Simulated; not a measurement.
# I(V) of Pd(100) / 5.5 Å vacuum / Pt(100)

Aim: the current through Pd(100) / 5.5 Å vacuum / Pt(100) against voltage, with the density solved under bias.

Method: plane-wave DFT, PBE, PAW files; density and current solved under bias between two reservoirs (Landauer), atoms on ideal sites; PAW set soft_1.

### Step 1. Set-up

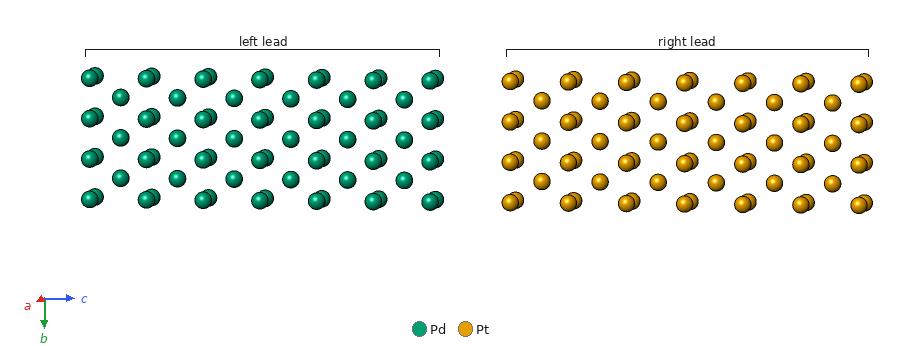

The cell as given, from the side, with the c axis across the page (palladium teal, platinum orange). 1×3×1 cells are drawn. Some periodic images of atoms are drawn too.

The cell holds 26 atoms: 13 Pd and 13 Pt. Cell: a = 2.751 Å, b = 2.751 Å, c = 66.758 Å, α = 90.0°, β = 90.0°, γ = 90.0°. It derives from Pd and Pt. Regions: left lead, 13 atoms (13 Pd); right lead, 13 atoms (13 Pt). Vacuum lies along c.

### Step 2. Under bias

The density is solved on a 7×7 mesh with one point along the slab's normal, since vacuum closes the cell; the transmission takes a finer 16×16 mesh, because tunnelling weighs small parts of the zone. The current is taken at 300 K, and the energy step of 0.036 eV resolves that Fermi function; the density is filled with the wider smearing of 0.1 eV, which the coarser mesh needs. The outer part of each lead acts as a reservoir. Both signs of the bias are run because the two electrodes differ.

c

Input file input.yaml:

```yaml
crystal:
  lattice:
    - [2.7505039575, 0.0, 0.0]
    - [0.0, 2.7505039575, 0.0]
    - [0.0, 0.0, 66.7583515411]
  atoms:
    - { symbol: Pd, position: [0.0, 0.0, 0.1048557946] }
    - { symbol: Pd, position: [0.5, 0.5, 0.1339892282] }
    - { symbol: Pd, position: [0.0, 0.0, 0.1631226618] }
    - { symbol: Pd, position: [0.5, 0.5, 0.1922560954] }
    - { symbol: Pd, position: [0.0, 0.0, 0.2213895289] }
    - { symbol: Pd, position: [0.5, 0.5, 0.2505229625] }
    - { symbol: Pd, position: [0.0, 0.0, 0.2796563961] }
    - { symbol: Pd, position: [0.5, 0.5, 0.3087898296] }
    - { symbol: Pd, position: [0.0, 0.0, 0.3379232632] }
    - { symbol: Pd, position: [0.5, 0.5, 0.3670566968] }
    - { symbol: Pd, position: [0.0, 0.0, 0.3961901304] }
    - { symbol: Pd, position: [0.5, 0.5, 0.4253235639] }
    - { symbol: Pd, position: [0.0, 0.0, 0.4544569975] }
    - { symbol: Pt, position: [0.0, 0.0, 0.5368436933] }
    - { symbol: Pt, position: [0.5, 0.5, 0.5667020693] }
    - { symbol: Pt, position: [0.0, 0.0, 0.5965604453] }
    - { symbol: Pt, position: [0.5, 0.5, 0.6264188213] }
    - { symbol: Pt, position: [0.0, 0.0, 0.6562771973] }
    - { symbol: Pt, position: [0.5, 0.5, 0.6861355733] }
    - { symbol: Pt, position: [0.0, 0.0, 0.7159939493] }
    - { symbol: Pt, position: [0.5, 0.5, 0.7458523253] }
    - { symbol: Pt, position: [0.0, 0.0, 0.7757107013] }
    - { symbol: Pt, position: [0.5, 0.5, 0.8055690773] }
    - { symbol: Pt, position: [0.0, 0.0, 0.8354274533] }
    - { symbol: Pt, position: [0.5, 0.5, 0.8652858294] }
    - { symbol: Pt, position: [0.0, 0.0, 0.8951442054] }
kpoints:
  mp_grid: { grid: [7, 7, 1] }
hamiltonian:
  xc: pbe
  pseudopotentials: { kind: paw, paw: { folder: soft_1 } }
scf:
  occupations: { method: fermi_dirac, width: 0.1 }
  max_iter: 80
output:
  current_voltage:
    leads: [[5, 7], [18, 20]]
    bias: [0.8, -0.8, 1.6, -1.6]
    kmesh: [16, 16]
    de: 0.036
    electrode_ends: [12, 13]
  write_potential: true
  write_density: true
  volumetric_format: npy
  elf: true
```

Command:

```bash
> dft run input.yaml --threads 8 --pin off --max-ram 15360MiB --backend cpu --events-out ev --progress --plain --runs-dir out
```

Numbers of over 12 decimals in the logs are rounded to 6 here.

The log of the run:

```text
Engine: dft, aarch64-unknown-linux-gnu
Pseudopotentials: kind: paw
Pseudopotential: Pd, paw, valence charge 18, recommended cutoff 420 eV (normal), soft_1/Pd.paw
Pseudopotential: Pt, paw, valence charge 18, recommended cutoff 420 eV (normal), soft_1/Pt.paw
Functional definition: PBE
  parameter kappa = 0.804
  parameter beta = 0.066725
  exchange = pbe_x(kappa = kappa, mu = beta*pi^2/3)
  correlation = pbe_c(beta = beta)
Crystal: 26 atoms, lattice volume = 505.045 Å³
Basis set: ecut = 420 eV, 10059 PW (Γ)
Bands: 281, of which v1, the nominal top of the filled ones, is band 234 counted from 1 (233 counted from 0)
Symmetry: 8 space group operations
Space group: P4mm (ITA 99), of the structure as read, at distance tolerance 8.0e-5 Å
k-points: 10 of 49
Non-local potential: Pd, projectors of the file, l = 0: 2, l = 1: 2, l = 2: 2, l = 3: 1
Non-local potential: Pt, projectors of the file, l = 0: 3, l = 1: 2, l = 2: 2, l = 3: 1
PAW form: soft (Blöchl's): semilocal exchange-correlation on the pseudo side does not see the compensation charge
PAW one-centre angular grid: Pd, 590 points (default); XC on 64 Gauss nodes
PAW one-centre angular grid: Pt, 590 points (default); XC on 64 Gauss nodes
Initial wavefunctions: pseudopotential atomic-orbital guess
Functional: x = pbe(κ = 0.804, μ = 0.219515), c = pbe(β = 0.066725)
SCF iter   1: F=—  HF=-253500.168377 eV  |F-HF|=—  |Δ(HF+E_count)|=         —  Δρ=1.80e-1  dr2=1.75e4  ethr=3.10e-3  ⟨swp⟩=6.2  Hψ=10411  notcnv=0  defer=63
preconditioner: auto → LDOS  [metal: Δε(μ)=0.027 eV  Ē_g=7.961 eV  σ=0.100 eV  W_gap=0.07  n_scr=180 (ndim 8)  ℏωp=26.6 eV  f_vac=0.213  D(μ)=19.94/eV (n_scr^D=172)  β→1.0]
SCF iter   2: F=—  HF=-253509.941069 eV  |F-HF|=—  |Δ(HF+E_count)|=    9.77e0  Δρ=1.88e-1  dr2=8.17e3  ethr=3.10e-3  ⟨swp⟩=3.2  Hψ=7271  notcnv=0  defer=193
SCF iter   3: F=—  HF=-253469.661961 eV  |F-HF|=—  |Δ(HF+E_count)|=    4.03e1  Δρ=5.33e-2  dr2=3.71e3  ethr=3.10e-3  ⟨swp⟩=3.0  Hψ=6302  notcnv=0  defer=235
SCF iter   4: F=—  HF=-253466.796050 eV  |F-HF|=—  |Δ(HF+E_count)|=    2.87e0  Δρ=2.57e-2  dr2=5.90e2  ethr=3.10e-3  ⟨swp⟩=1.7  Hψ=3259  notcnv=0  defer=232
SCF iter   5: F=—  HF=-253466.602118 eV  |F-HF|=—  |Δ(HF+E_count)|=   1.94e-1  Δρ=1.94e-2  dr2=3.67e2  ethr=3.10e-3  ⟨swp⟩=2.1  Hψ=2675  notcnv=0  defer=232
SCF iter   6: F=—  HF=-253466.444374 eV  |F-HF|=—  |Δ(HF+E_count)|=   1.58e-1  Δρ=3.84e-3  dr2=3.49e0  ethr=3.10e-3  ⟨swp⟩=1.5  Hψ=3254  notcnv=0  defer=230
SCF iter   7: F=—  HF=-253466.416060 eV  |F-HF|=—  |Δ(HF+E_count)|=   2.83e-2  Δρ=4.40e-3  dr2=1.74e1  ethr=7.45e-4  ⟨swp⟩=1.7  Hψ=3208  notcnv=0  defer=232  recentre
SCF iter   8: F=—  HF=-253466.404297 eV  |F-HF|=—  |Δ(HF+E_count)|=   1.18e-2  Δρ=1.68e-3  dr2=2.13e0  ethr=7.45e-4  ⟨swp⟩=1.7  Hψ=3253  notcnv=0  defer=232
SCF iter   9: F=—  HF=-253466.400839 eV  |F-HF|=—  |Δ(HF+E_count)|=   3.46e-3  Δρ=7.16e-4  dr2=3.40e-1  ethr=4.54e-4  ⟨swp⟩=1.5  Hψ=2939  notcnv=0  defer=232
SCF iter  10: F=—  HF=-253466.399551 eV  |F-HF|=—  |Δ(HF+E_count)|=   1.29e-3  Δρ=2.66e-4  dr2=5.75e-2  ethr=7.27e-5  ⟨swp⟩=1.7  Hψ=3260  notcnv=0  defer=232
SCF iter  11: F=—  HF=-253466.399411 eV  |F-HF|=—  |Δ(HF+E_count)|=   1.40e-4  Δρ=9.75e-5  dr2=6.65e-3  ethr=1.23e-5  ⟨swp⟩=1.7  Hψ=2701  notcnv=0  defer=232
SCF iter  12: F=—  HF=-253466.399381 eV  |F-HF|=—  |Δ(HF+E_count)|=   3.03e-5  Δρ=3.48e-5  dr2=2.72e-4  ethr=1.42e-6  ⟨swp⟩=1.7  Hψ=3086  notcnv=0  defer=232
SCF iter  13: F=—  HF=-253466.399355 eV  |F-HF|=—  |Δ(HF+E_count)|=   2.52e-5  Δρ=1.12e-5  dr2=1.28e-5  ethr=5.81e-8  ⟨swp⟩=1.6  Hψ=2969  notcnv=0  defer=232
SCF iter  14: F=—  HF=-253466.398679 eV  |F-HF|=—  |Δ(HF+E_count)|=   6.77e-4  Δρ=4.90e-6  dr2=1.45e-6  ethr=2.74e-9  ⟨swp⟩=1.4  Hψ=3182  notcnv=0  defer=233
SCF iter  15: F=—  HF=-253466.398679 eV  |F-HF|=—  |Δ(HF+E_count)|=   4.60e-9  Δρ=2.26e-6  dr2=1.24e-7  ethr=3.10e-10  ⟨swp⟩=1.4  Hψ=2706  notcnv=0  defer=233
SCF iter  16: F=-253466.398679 eV  HF=-253466.398679 eV  |F-HF|=1.80e-8  |Δ(HF+E_count)|=   6.64e-9  Δρ=1.16e-6  dr2=1.96e-8  ethr=2.14e-11  ⟨swp⟩=11.6  Hψ=10234  notcnv=0
SCF 1 converged in 16 iterations: F = -253466.398679 eV  dr2 = 1.96e-8
[...]
bias +0 V, iteration  1: dr2 3.39e-1 eV, mean Fermi level 15.3107 eV
bias +0 V, iteration  2: dr2 2.40e-2 eV, mean Fermi level 15.3072 eV
bias +0 V, iteration  3: dr2 1.66e-2 eV, mean Fermi level 15.3128 eV
bias +0 V, iteration  4: dr2 1.37e-3 eV, mean Fermi level 15.3105 eV
bias +0 V, iteration  5: dr2 8.64e-4 eV, mean Fermi level 15.3113 eV
bias +0 V, iteration  6: dr2 3.76e-5 eV, mean Fermi level 15.3111 eV
bias +0 V, iteration  7: dr2 1.99e-5 eV, mean Fermi level 15.3111 eV
bias +0 V, iteration  8: dr2 1.80e-5 eV, mean Fermi level 15.3111 eV
bias +0 V, iteration  9: dr2 6.26e-7 eV, mean Fermi level 15.3111 eV
bias +0 V, iteration 10: dr2 2.56e-7 eV, mean Fermi level 15.3111 eV
bias +0 V, iteration 11: dr2 3.01e-7 eV, mean Fermi level 15.3111 eV
bias +0 V, iteration 12: dr2 6.43e-8 eV, mean Fermi level 15.3111 eV
bias +0.8 V, iteration  1: dr2 3.64e3 eV, mean Fermi level 15.4443 eV
bias +0.8 V, iteration  2: dr2 1.73e3 eV, mean Fermi level 15.3110 eV
[...]
bias -1.6 V, iteration  9: dr2 5.14e-6 eV, mean Fermi level 15.3033 eV
bias -1.6 V, iteration 10: dr2 3.37e-6 eV, mean Fermi level 15.3032 eV
bias -1.6 V, iteration 11: dr2 1.30e-6 eV, mean Fermi level 15.3032 eV
bias -1.6 V, iteration 12: dr2 3.03e-7 eV, mean Fermi level 15.3032 eV
bias -1.6 V, iteration 13: dr2 3.55e-8 eV, mean Fermi level 15.3032 eV
transmission: 194 of 1935 steps passed
transmission: 387 of 1935 steps passed
[...]
transmission: 2160 of 2160 steps passed
WARN: The output density's exchange-correlation potential varies sharply where the density is thin. Do not read a vacuum level from v_tot or v_xc, or from such a field of the output density. On a cell that repeats whose density bears no net charge and no dipole along the vacuum's axis use v_es (v_loc + v_h of the components); under efield.dipole_correction with no amplitude use v_es + v_field, which holds any externa [...]
SCF converged after 16 iterations
Free energy (F): -253466.398679 eV
Harris-Foulkes:  -253466.398679 eV  (|F-HF|=1.80e-8)
Internal energy: -253464.840613 eV  (E = F + TS)
E sigma→0 (E₀):  -253465.619646 eV
Entropy (-TS):   -1.558065 eV (-59.926 meV/atom)
Fermi energy:    15.305708 eV
--- Per-component energies (eV) ---
  E_band       = -6360.244179
  E_kinetic    = 13598.447760
  E_local      = -798303.538975  (includes V_loc(G=0)·N_el)
  E_nonlocal   = 7471.365921
  E_hartree    = 393177.319391
  E_xc         = -4820.465512
  E_vxc        = -5804.394374  (∫ρ·V_xc dr)
  E_paw        = -172833.199690  (= ΣΔE_a)
  E_vpaw       = -9676.762086  (= ΣTr[D̂ρ^β])
  E_aug_tail   = 0.018343  (compensation charges beyond the density's cutoff)
  E_ewald      = 308245.212149
  E_smearing   = -1.558065  (= −TS)
  E_closure    = 0.000000  (closes the sum)
  Σ components = -253466.398679   (vs F -253466.398679, Δ=0.00e0)
--- Band table (eV; the first three rows and the last of 10) ---
  k-point 0: bands = [... 230 lower, 14.9402, 14.9402, 14.9633, 14.9836, 15.0807, 15.1317, 15.1696, 15.2203, ... 43 higher]
  k-point 1: bands = [... 230 lower, 14.7140, 14.7391, 14.7449, 14.8862, 14.9034, 14.9794, 15.0112, 15.0704, ... 43 higher]
  k-point 2: bands = [... 230 lower, 14.8459, 14.8955, 14.9226, 15.0279, 15.0399, 15.0770, 15.0919, 15.1707, ... 43 higher]
  k-point 9: bands = [... 230 lower, 15.6488, 15.6586, 15.9906, 15.9960, 16.3541, 17.1645, 17.7472, 18.0283, ... 43 higher]
--- Current–voltage curve ---
  leads      : [5, 7] from 7.00 to 30.34 and [18, 20] from 35.84 to 59.76 Å, reservoirs outside 21.85 and 44.54
  electrodes : end at 30.34 and 35.84 Å
  density    : 321 bands, filled at a thermal energy of 1.000e-1 eV; current at 300 K
  bias (V)   current (A)   every other point   every other energy   edges, levels   drop (V)   electrons moved   misfit (meV)   iterations
        +0      0.0000e0            0.0000e0             0.0000e0        0.0000e0     +0.000            0.00e0           45.4   12
      +0.8     1.2121e-6           1.1479e-6            1.2103e-6       3.8891e-9     +0.795           1.21e-2           46.7   19
      -0.8    -1.3641e-6          -1.2884e-6           -1.3604e-6       6.0129e-9     -0.796          -1.20e-2           46.7   12
      +1.6     2.3266e-6           2.2207e-6            2.3213e-6       1.7983e-8     +1.588           2.35e-2           47.8   15
      -1.6    -3.0199e-6          -2.9129e-6           -3.0157e-6       2.0033e-8     -1.589          -2.38e-2           47.2   13
  At 0 V the conductance is 1.4236e-6 S, 1.8817e13 S/m².
```

It took 19 min on 8 threads of Arm Neoverse V2, shared host; peak memory 6.5 GiB.

The column dr2 measures how far the density is from self-consistency, as an energy; F and HF (Harris–Foulkes) agree once it is small.

Numbers from this step:

```yaml
free_energy: -253466.3987 eV
energy_at_zero_smearing: -253465.6196 eV
fermi_energy: 15.31 eV
conductance_at_0_v: 1.88e13 S/m²
conductance_at_0_v_per_cell: 0.01837 G₀
current_at_0p8_v: 1.21e-6 A
voltage_drop_at_0p8_v: 0.7955 V
current_at_minus_0p8_v: -1.36e-6 A
voltage_drop_at_minus_0p8_v: -0.7962 V
current_at_1p6_v: 2.33e-6 A
voltage_drop_at_1p6_v: 1.588 V
current_at_minus_1p6_v: -3.02e-6 A
voltage_drop_at_minus_1p6_v: -1.589 V
cell_area: 7.565 Å²
i_v_at_the_lowest_positive_bias_per_cell: 0.01956 G₀
```

Cell area 7.565 Å². Table of current through one cell, I by bias:

| bias (V) | current through one cell, I (μA) |
| --- | --- |
| -1.60 | -3.02 |
| -0.80 | -1.36 |
| 0.00 | 0 |
| 0.80 | 1.21 |
| 1.60 | 2.33 |

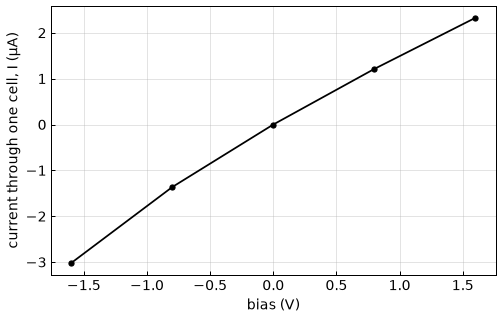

Current through one cell, I, plotted against bias.

Curves for up to five of the biases; the window between the two Fermi levels is ±V/2. The transmission per spin, zone mean by energy, zero at the mean Fermi level; read off at these points:

```csv
energy (eV),0 V,0.8 V,-0.8 V,1.6 V,-1.6 V
-1.00,-,-,-,0.00513,0.00991
-0.80,-,-,-,0.0108,0.0109
-0.60,-,0.0217,0.0275,0.0146,0.0192
-0.58,-,0.0214,0.0299,0.0157,0.0209
-0.54,-,0.0279,0.0275,0.0134,0.0243
-0.40,-,0.0221,0.0247,0.0118,0.0227
-0.29,-,0.0219,0.0294,0.0189,0.0256
-0.25,0.0242,0.0237,0.0230,0.0180,0.0295
-0.20,0.0270,0.0195,0.0222,0.0166,0.0291
-0.14,0.0207,0.0214,0.0217,0.0240,0.0266
0.00,0.0185,0.0195,0.0201,0.0222,0.0270
0.14,0.0177,0.0175,0.0222,0.0269,0.0259
0.20,0.0175,0.0188,0.0246,0.0216,0.0253
0.40,-,0.0181,0.0198,0.0230,0.0236
0.60,-,0.0191,0.0202,0.0241,0.0296
0.80,-,-,-,0.0228,0.0250
1.00,-,-,-,0.0250,0.0261
```

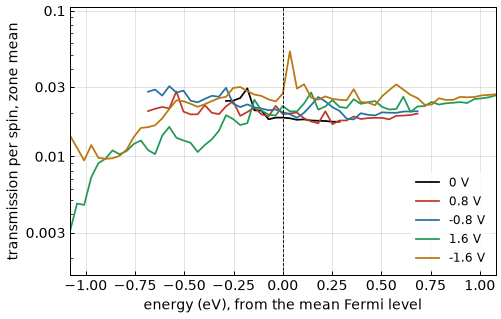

Transmission per spin, zone mean against energy.

Table of open channels of the leads at 0 V, zone mean by energy, zero at the Fermi level:

```
energy (eV)  channels left  channels right
     -0.288           2.38            2.33
     -0.252           2.34            2.33
     -0.216           2.25            2.36
     -0.180           2.30             2.5
     -0.144           2.23            2.47
     -0.108           2.06            2.39
     -0.072           1.91            2.21
     -0.036           1.60            2.10
      0.000           1.38            1.88
      0.036           1.22            1.82
      0.072           1.00            1.66
      0.108           1.00            1.44
      0.144          0.973            1.29
      0.180           1.02            1.19
      0.216          0.863            1.16
      0.252          0.754            1.14
      0.288          0.676            1.10
```

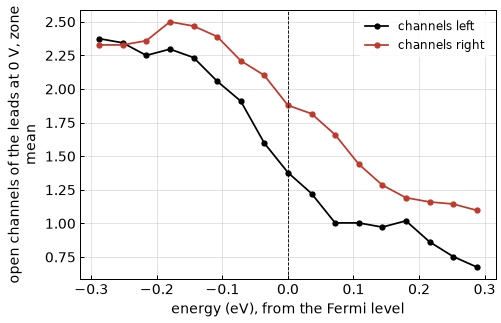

Open channels of the leads at 0 V, zone mean against energy.

Hartree potential energy less that at 0 V, planar mean against z:

| z (Å) | 0.8 V (eV) | -0.8 V (eV) | 1.6 V (eV) | -1.6 V (eV) |
| --- | --- | --- | --- | --- |
| 0 | 0.00792 | -0.00253 | 0.00641 | -0.00612 |
| 5 | 0.363 | -0.362 | 0.725 | -0.723 |
| 10 | 0.403 | -0.404 | 0.806 | -0.807 |
| 15 | 0.402 | -0.403 | 0.805 | -0.806 |
| 20 | 0.400 | -0.403 | 0.798 | -0.803 |
| 25 | 0.401 | -0.402 | 0.801 | -0.804 |
| 30 | 0.399 | -0.401 | 0.796 | -0.801 |
| 35 | -0.393 | 0.391 | -0.772 | 0.773 |
| 40 | -0.396 | 0.395 | -0.792 | 0.788 |
| 45 | -0.395 | 0.393 | -0.787 | 0.784 |
| 50 | -0.396 | 0.395 | -0.792 | 0.790 |
| 55 | -0.397 | 0.395 | -0.794 | 0.792 |
| 60 | -0.397 | 0.396 | -0.795 | 0.793 |
| 65 | -0.120 | 0.126 | -0.252 | 0.251 |

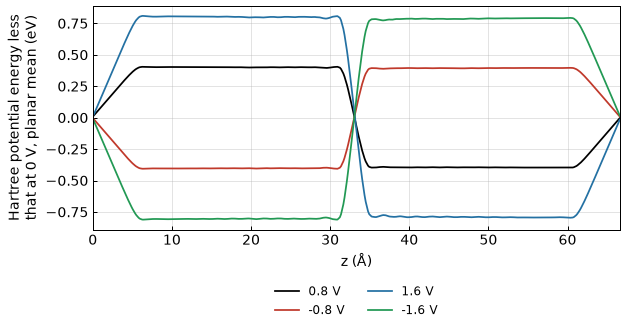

Hartree potential energy less that at 0 V, planar mean, plotted against z.

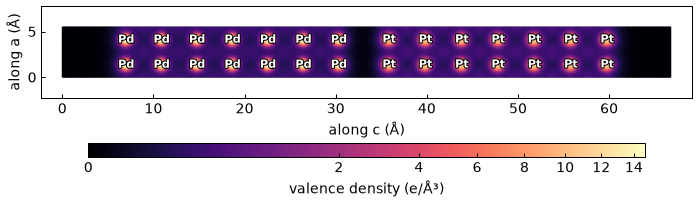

Valence density in the ca plane at fractional y = 0.000, with atoms of Pd and Pt within 0.2 Å of it. It is the smooth field of the valence electrons, not physical close to the nuclei. The map starts off the cell's origin, so that atoms lie inside it. The colour scale is stretched toward low values.

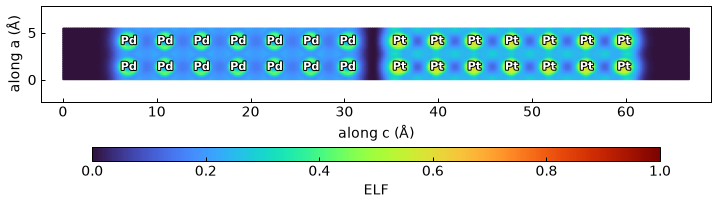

ELF in the ca plane at fractional y = 0.000, with atoms of Pd and Pt within 0.2 Å of it. It is the smooth field of the valence electrons, not physical close to the nuclei. The map starts off the cell's origin, so that atoms lie inside it.

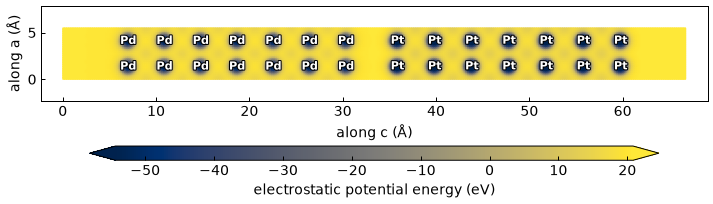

Electrostatic potential energy in the ca plane at fractional y = 0.000, with atoms of Pd and Pt within 0.2 Å of it. With pseudopotentials it is smooth inside the atoms' cores, unlike the true potential. The map starts off the cell's origin, so that atoms lie inside it.

The biased cycles converged, and the potential of a lead differs from one period to the next by at most 48 meV, within some hundredths of an eV as wanted.

By hand: at 1.6 V the transmission averages 0.0189 per spin between −V/2 and V/2, so I ≈ G0 T V = 7.748×10⁻⁵ S × 0.0189 × 1.6 V = 2.3e-6 A, against 2.3e-6 A from the program's sum.

### Step 3. Differences of the sweep

g

This step: plane-wave DFT, PBE, PAW files; density and current solved under bias between two reservoirs (Landauer), differences of the sweep; PAW set soft_1.

The dI/dV by differences by bias:

```csv
bias (V),dI/dV by differences (G0 a cell)
-1.200,0.0267
-0.400,0.0220
0.400,0.0196
1.200,0.0180
```

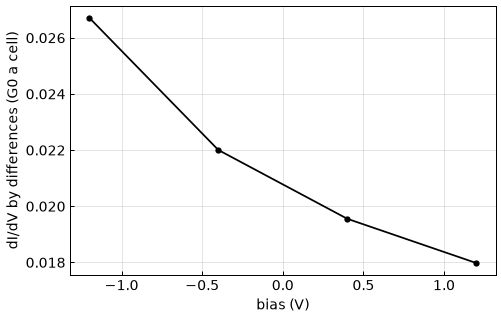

dI/dV by differences, plotted against bias.

Rectification, by row:

| \|V\| (V) | I(+V) / \|I(-V)\| |
| --- | --- |
| 0.8 | 0.8886 |
| 1.6 | 0.7704 |

### Step 4. Summary of results

```json
{"conductance at 0 V": "1.9e13 S/m²", "current density at -1.6 V": "-3.99e13 A/m²", "current density at -0.8 V": "-1.80e13 A/m²", "current density at 0.8 V": "1.60e13 A/m²", "current density at 1.6 V": "3.08e13 A/m²", "voltage drop at 1.6 V": "1.59 V"}
```

The junction passes 3.1e13 A/m² at 1.6 V and has a conductance of 1.9e13 S/m² at 0 V. With 0.018 G0 per surface cell the junction is in the tunnelling regime. 99.3 % of the bias falls between the cuts in the two leads at 1.6 V, the rest at the reservoirs. From 0.8 to 1.6 V in size, I/V changes by a factor of 0.96 on the positive branch (near linear) and 1.1 on the negative one (near linear). At ±1.6 V the current is 1.3 times larger when the upper lead has the higher Fermi level, and the half mesh gives the same sense (1.3). On every other k-point the current differs by up to 5.5 % (at -0.8 V), a sign, though no proof, that the mesh serves. Spin-orbit coupling is left out, which matters for Pt. Pt(100) is compressed by 0.82 % in plane to fit Pd(100), at its own atomic volume. 1 further run is left out: refused by the program, or repeats without effect or without named leads.

[Logs are printed without paths, hosts, clocks, repeated set-up lines and the standing remarks that a program may print on its own settings, such as how far it seeks lower states.]

[Hosts, paths, dates, database ids (printed as entryN), source tags and the programs' standing remarks are cut or masked in the printed files.]
